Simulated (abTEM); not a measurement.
# Electron beams through VS along [100]

VS (space group P6₃/mmc, No. 194); a = 3.180 Å and c = 6.125 Å. A parallel beam of 300 keV electrons enters along [100]; the intensities behind ever thicker crystals come from a multislice simulation (abTEM), averaged over 3 snapshots of vibrating atoms. Each diffracted beam stands for itself alone; its equivalents by symmetry are as strong.

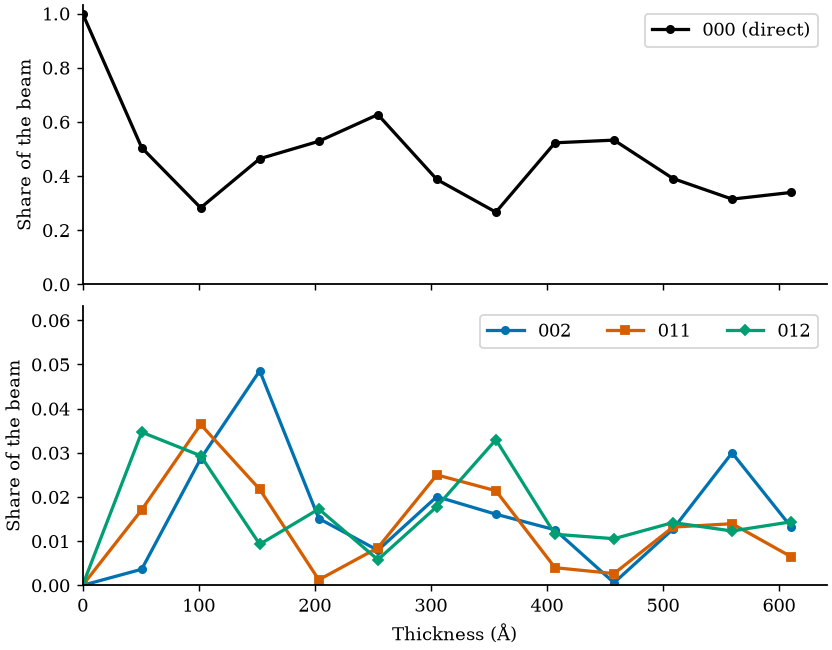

The direct beam falls to 28 % near 102 Å and is back at 63 % near 254 Å. This swing comes from repeated scattering: what leaves the direct beam returns to it further down. The strongest diffracted beam, 002, reaches 4.9 % at 153 Å. The potential includes the change by bonding. With free atoms instead, the largest difference among the thicknesses shown is on 000 at 610 Å: 32.7 instead of 33.9 %. The points lie 51 Å apart, so quicker swings would not show. Whether VS takes this structure at room conditions isn't tested here.

Run time: 2.5 min on 1 thread of Intel Xeon at 2.70GHz, shared host (abTEM, diffraction pattern, VS).
